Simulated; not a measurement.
Run report: LaF3, single-point calculation

LaF3 (8 atoms in the cell), computed with DFT PBEsol, scalar-relativistic, plane waves, PAW, no spin polarisation.

The structure was built on a prototype by a generator; it need not be a known phase. Figures and captions count atoms from 1; the log counts them from 0 in places.

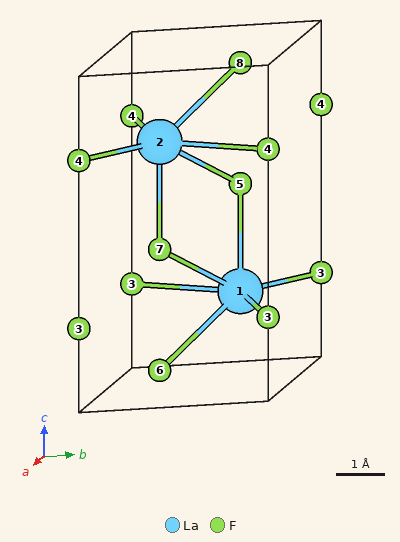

*The structure as given in the input (ball-and-stick view of the cell of the calculation, seen slightly off an axis; atoms are numbered from 1 in the order of the input).*

**The input**
```yaml
crystal:
  lattice:
    - [4.1479985464, 0.0, 0.0]
    - [-2.0739992732, 3.5922721161, 0.0]
    - [0.0, 0.0, 7.353997423]
  atoms:
    - { symbol: La, position: [0.3333333333, 0.6666666667, 0.25] }
    - { symbol: La, position: [0.6666666667, 0.3333333333, 0.75] }
    - { symbol: F, position: [0.0, 0.0, 0.25] }
    - { symbol: F, position: [0.0, 0.0, 0.75] }
    - { symbol: F, position: [0.3333333333, 0.6666666667, 0.57] }
    - { symbol: F, position: [0.6666666667, 0.3333333333, 0.07] }
    - { symbol: F, position: [0.6666666667, 0.3333333333, 0.43] }
    - { symbol: F, position: [0.3333333333, 0.6666666667, 0.93] }
basis:
  ecutwfc: 420
kpoints:
  mp_grid: { grid: [6, 6, 4] }
hamiltonian:
  xc: pbesol
scf:
  occupations: { method: gaussian, width: 0.1 }
output:
  forces: true
  stress: true
  eigenvalues: true
```

Run as:
```bash
dft run input.yaml --threads 2 --pin off --max-ram 5632MiB --backend cpu --events-out ev --progress --plain --runs-dir out
```

**The program's output**
```
Engine: dft, x86_64-unknown-linux-gnu
Pseudopotentials: kind: paw
Pseudopotential: La, paw, valence charge 11, recommended cutoff 420 eV (normal), La.paw
Pseudopotential: F, paw, valence charge 7, recommended cutoff 420 eV (normal), F.paw
Functional definition: PBEsol
  exchange = pbesol_x
  correlation = pbesol_c
Crystal: 8 atoms, lattice volume = 109.580 Å³
Basis set: ecut = 420 eV, 2107 PW (Γ), exchange–correlation on 60×60×100 points (8 copies of the dense FFT grid, shifted against one another)
Bands: 40, of which v1, the nominal top of the filled ones, is band 32 counted from 1 (31 counted from 0)
Symmetry: 24 space group operations
Space group: P63/mmc (ITA 194), of the structure as read, at distance tolerance 4.8e-5 Å
k-points: 21 of 144
Non-local potential: La, projectors of the file, l = 0: 3, l = 1: 2, l = 2: 2, l = 3: 3
Non-local potential: F, projectors of the file, l = 0: 2, l = 1: 2, l = 2: 1
PAW form: soft (Blöchl's): semilocal exchange-correlation on the pseudo side does not see the compensation charge
PAW frozen core: La, regenerated for the run's functional, and the local potential with it (the file was generated under x = pbe(κ = 0.804, μ = 0.2195149727645171), c = pbe(β = 0.06672455060314922))
PAW frozen core: F, regenerated for the run's functional, and the local potential with it (the file was generated under x = pbe(κ = 0.804, μ = 0.2195149727645171), c = pbe(β = 0.06672455060314922))
PAW one-centre angular grid: La, 590 points (default); XC on 64 Gauss nodes
PAW one-centre angular grid: F, 110 points (default); XC on 64 Gauss nodes
Initial density: superposition of atomic densities (neutral atoms: chi_scale 0, normalization atom), corrected by the library's trained network
Initial wavefunctions: pseudopotential atomic-orbital guess
Functional: x = pbesol(κ = 0.804, μ = 0.12345679012345678), c = pbesol(β = 0.046)
SCF iter   1: F=—  HF=-17141.557519 eV  |F-HF|=—  |Δ(HF+E_count)|=         —  Δρ=1.66e-2  dr2=1.98e-1  ethr=1.77e-3  ⟨swp⟩=4.0  Hψ=3116  notcnv=0
preconditioner: auto → Resta (q_TF=auto, 2.494 Å⁻¹)  ε∞=4.7  [insulator: Δε(μ)=5.817 eV  Ē_g=14.747 eV  σ=0.100 eV  W_gap=1.00  n_scr=34 (ndim 8)  ℏωp=28.4 eV  f_vac=0.053  D(μ)=0.00/eV (n_scr^D=0)  ε∞_Penn≈4.7]
SCF iter   2: F=—  HF=-17141.506259 eV  |F-HF|=—  |Δ(HF+E_count)|=   5.13e-2  Δρ=3.40e-3  dr2=5.12e-3  ethr=3.09e-4  ⟨swp⟩=2.0  Hψ=1776  notcnv=0
SCF iter   3: F=—  HF=-17141.505895 eV  |F-HF|=—  |Δ(HF+E_count)|=   3.64e-4  Δρ=1.18e-3  dr2=1.13e-3  ethr=8.00e-6  ⟨swp⟩=2.0  Hψ=1493  notcnv=0
SCF iter   4: F=—  HF=-17141.506343 eV  |F-HF|=—  |Δ(HF+E_count)|=   4.48e-4  Δρ=3.25e-4  dr2=7.12e-5  ethr=1.76e-6  ⟨swp⟩=2.4  Hψ=1486  notcnv=0
SCF iter   5: F=—  HF=-17141.506413 eV  |F-HF|=—  |Δ(HF+E_count)|=   6.99e-5  Δρ=1.05e-4  dr2=1.14e-5  ethr=1.11e-7  ⟨swp⟩=2.0  Hψ=1463  notcnv=0
SCF iter   6: F=—  HF=-17141.506423 eV  |F-HF|=—  |Δ(HF+E_count)|=   1.02e-5  Δρ=2.69e-5  dr2=1.06e-6  ethr=1.79e-8  ⟨swp⟩=2.0  Hψ=1410  notcnv=0
SCF iter   7: F=—  HF=-17141.506425 eV  |F-HF|=—  |Δ(HF+E_count)|=   1.64e-6  Δρ=7.56e-6  dr2=1.09e-7  ethr=1.56e-10  ⟨swp⟩=7.2  Hψ=3767  notcnv=0
SCF iter   8: F=-17141.506425 eV  HF=-17141.506425 eV  |F-HF|=3.60e-9  |Δ(HF+E_count)|=   1.73e-7  Δρ=1.59e-6  dr2=3.67e-9  ethr=1.56e-10  ⟨swp⟩=4.8  Hψ=2962  notcnv=0
SCF 1 converged in 8 iterations: F = -17141.506425 eV  dr2 = 3.67e-9
  greatest PAW one-centre occupation: 0.974 electrons in one spin orbital (limit 2), on the La atom at site 1 (counted from 0), in its partial waves of l = 0
```

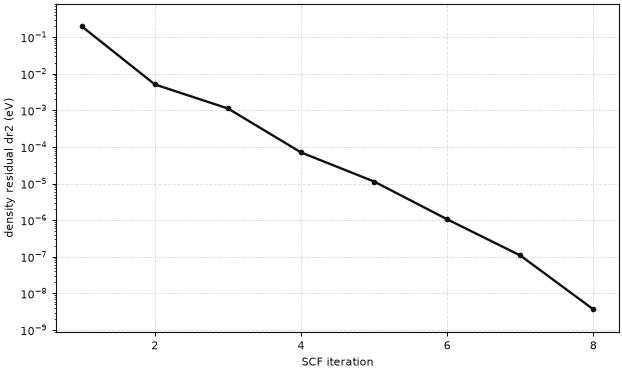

*Convergence of the self-consistent field: density residual dr2 against the SCF iteration.*

The residual falls at every step.

```
SCF converged after 8 iterations
Free energy (F): -17141.506425 eV
Harris-Foulkes:  -17141.506425 eV  (|F-HF|=3.60e-9)
Internal energy: -17141.506425 eV  (E = F + TS)
E sigma→0 (E₀):  -17141.506425 eV
Fermi energy:    9.052581 eV
--- Per-component energies (eV) ---
  E_band       = -172.322589
  E_kinetic    = 1620.579573
  E_local      = -3758.371403  (includes V_loc(G=0)·N_el)
  E_nonlocal   = 637.481416
  E_hartree    = 1379.769689
  E_xc         = -750.064090
  E_vxc        = -904.996729  (∫ρ·V_xc dr)
  E_paw        = -11820.139134  (= ΣΔE_a)
  E_vpaw       = -526.567575  (= ΣTr[D̂ρ^β])
  E_aug_tail   = 0.012156  (compensation charges beyond the density's cutoff)
  E_ewald      = -4451.368306
  E_core_change = 0.593675  (= ΣΔE_core)
  E_smearing   = -0.000000  (= −TS)
  E_closure    = -0.000000  (closes the sum)
  Σ components = -17141.506425   (vs F -17141.506425, Δ=0.00e0)
--- Forces (eV/Å), atoms counted from 1 ---
  atom   1  La     0.00000000     0.00000000     0.00000000
  atom   2  La     0.00000000    -0.00000000     0.00000000
  atom   3  F      0.00000000    -0.00000000     0.00000000
  atom   4  F      0.00000000     0.00000000     0.00000000
  atom   5  F      0.00000000    -0.00000000     0.64604845
  atom   6  F      0.00000000     0.00000000     0.64604845
  atom   7  F      0.00000000     0.00000000    -0.64604845
  atom   8  F      0.00000000    -0.00000000    -0.64604845
  max |Σ_I F_I| component: 1.39e-17 eV/Å
--- Stress (GPa, compression-positive) ---
       -0.623222       0.000000       0.000000
       -0.000000      -0.623222       0.000000
        0.000000       0.000000      -1.560494
  P = ⅓ Tr σ = -0.9356 GPa (-9.356 kbar)
--- Band table (eV; the first three rows and the last of 21) ---
  k-point 0: bands = ["-22.7462", "-22.6443", "-14.4277", "-14.3815", "-14.2493", "-13.8460", "-13.3861", "-13.2979", "-6.2771", "-6.2589", "-6.2589", "-6.1759", "-6.1759", "-5.5399", "2.7286", "2.7286", "2.9500", "2.9500", "3.1310", "3.8480", "3.9623", "3.9623", "4.0697", "4.5013", "5.1019", "5.1019", "5.3422", "5.3831", "5.3831", "5.6979", "5.6979", "6.0099", "12.2265", "12.2265", "12.2415", "12.2415", "12.2446", "12.2446", "12.2843", "12.2890"]
  k-point 1: bands = ["-22.7316", "-22.6595", "-14.4318", "-14.3927", "-14.1862", "-13.9124", "-13.3653", "-13.2975", "-6.2469", "-6.2469", "-6.1882", "-6.1882", "-6.1876", "-5.6677", "2.7415", "2.7415", "2.8857", "2.8857", "3.3942", "4.0753", "4.1349", "4.1349", "4.1653", "4.4615", "4.8910", "4.8910", "5.0185", "5.4900", "5.4900", "5.6733", "5.6753", "5.6753", "12.2123", "12.2123", "12.2172", "12.2172", "12.2746", "12.2836", "12.2836", "12.2897"]
  k-point 2: bands = ["-22.6958", "-22.6958", "-14.4178", "-14.4178", "-14.0520", "-14.0520", "-13.3219", "-13.3219", "-6.2177", "-6.2177", "-6.2177", "-6.2177", "-5.9466", "-5.9466", "2.7917", "2.7917", "2.7917", "2.7917", "3.9663", "3.9663", "4.4583", "4.4583", "4.5089", "4.5089", "4.5089", "4.5089", "4.9144", "4.9144", "5.6063", "5.6063", "5.6063", "5.6063", "12.2055", "12.2055", "12.2055", "12.2055", "12.2774", "12.2774", "12.2914", "12.2914"]
  k-point 20: bands = ["-22.5536", "-22.5536", "-14.8104", "-14.8104", "-14.0067", "-14.0067", "-13.5482", "-13.5482", "-6.5867", "-6.5867", "-5.8510", "-5.8510", "-5.6844", "-5.6844", "3.0611", "3.0611", "3.0951", "3.0951", "4.2886", "4.2886", "4.3392", "4.3392", "4.6498", "4.6498", "4.7450", "4.7450", "5.0584", "5.0584", "5.2490", "5.2490", "5.7981", "5.7981", "12.1026", "12.1026", "12.2261", "12.2261", "12.2407", "12.2407", "12.3141", "12.3141"]
```

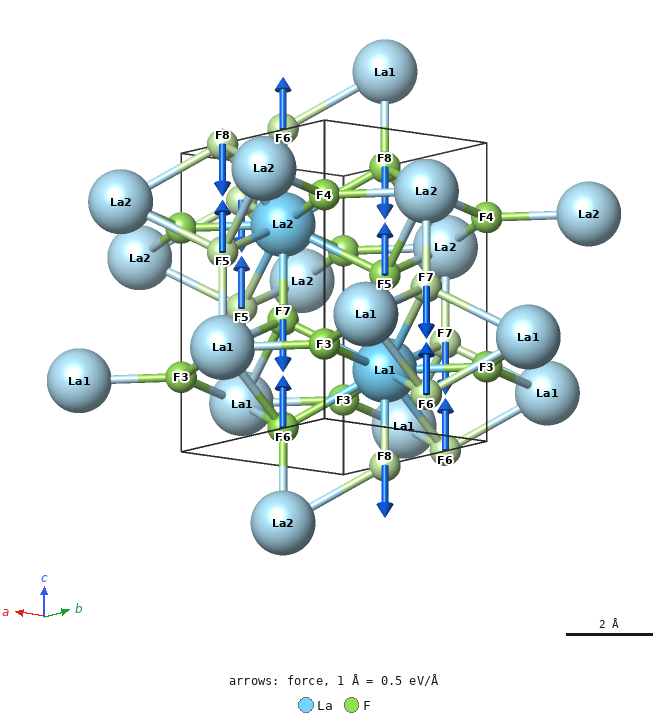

*Forces on the atoms as blue arrows (ball-and-stick view of the cell of the calculation, seen at an oblique angle; neighbours outside the cell are drawn fainter; atoms are numbered from 1 in the order of the input).*

The largest act on F5, F6, F7, F8 (0.65 eV/Å). The geometry is not a stationary point of this energy.

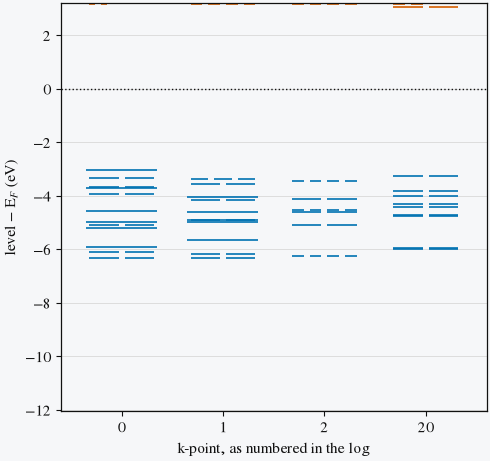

*Kohn–Sham levels near the Fermi level (dotted) at the few k-points that the log prints; levels within 0.02 eV of each other stand side by side.*

Among these points the highest filled and lowest empty levels are 6.09 eV apart, which is the gap on the mesh.

**Results in brief**

| quantity | value |
| --- | --- |
| outcome | converged |
| space group (tolerance 0.01 Å) | P6₃/mmc (194) |
| electrons treated | 64 |
| free energy | −17141.5064 eV |
| Fermi energy | 9.053 eV |
| gap on the k-point mesh | 6.09 eV |
| pressure | −0.94 GPa |
| largest force (length of the vector) | 0.646 eV/Å |
| hardware | 2 threads of AMD EPYC (Zen 5), 16 GiB of memory available, shared host |
| wall time | 0.98 s (CPU time 1.8 s) |
| peak memory | 0.48 GiB |
